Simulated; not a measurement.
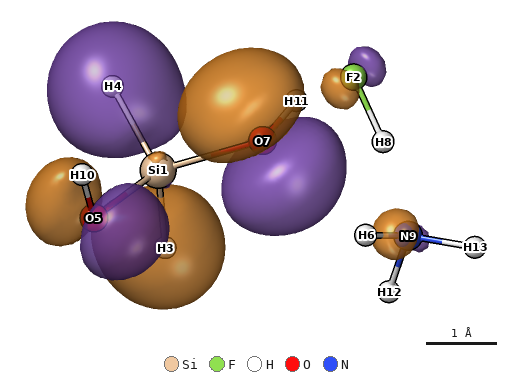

Figure. H4O2Si···HF···NH3. The HOMO at ±0.1 Å⁻³ᐟ² (orange and purple are the two phases), seen at a tilt.

Computed with RKS PBE-D4/cc-pVDZ.

Input

```
crystal:
  periodic: [false, false, false]
  atoms:
    - { symbol: Si, position_ang: [-0.987958, 1.281586, 0.252851] }
    - { symbol: F, position_ang: [1.851655, 0.687314, -0.437421] }
    - { symbol: H, position_ang: [-0.99087, 0.999045, -1.224074] }
    - { symbol: H, position_ang: [-0.299376, 2.583343, 0.590351] }
    - { symbol: O, position_ang: [-2.631967, 1.282067, 0.646262] }
    - { symbol: H, position_ang: [0.349786, -1.784006, -0.091596] }
    - { symbol: O, position_ang: [-0.226061, 0.007571, 1.173698] }
    - { symbol: H, position_ang: [1.525367, -0.133134, -0.71541] }
    - { symbol: "N", position_ang: [0.878294, -2.35049, -0.766292] }
    - { symbol: H, position_ang: [-2.796945, 1.41317, 1.59971] }
    - { symbol: H, position_ang: [0.724666, 0.247183, 1.228405] }
    - { symbol: H, position_ang: [0.722974, -1.968113, -1.708708] }
    - { symbol: H, position_ang: [1.880534, -2.265435, -0.547878] }
basis:
  gaussian: { orbitals: cc-pVDZ }
hamiltonian:
  xc: pbe
  dispersion: d4
relax:
  f_tol: 0.03
  max_steps: 50
output:
  orbitals: {}
```

Command:

```sh
dft run input.yaml --threads 2 --pin off --max-ram 3072MiB --backend cpu --events-out ev --progress --plain --runs-dir out
```

The fields are those of the run's last geometry, not of the input's.

Describe this orbital and give its energy.

By Hirshfeld shares it lies mainly on O7 (about 45 %), Si1 (about 15 %), H4 (about 15 %), O5 (about 10 %) and H3 (about 10 %). Its energy is −6.48 eV.

A run of the PBE-D4/cc-pVDZ relaxation behind this (13 atoms in its input) took 40 s on 2 threads of Arm Neoverse V1, with a peak memory of 0.15 GiB. The host was shared, and the program was a development build.
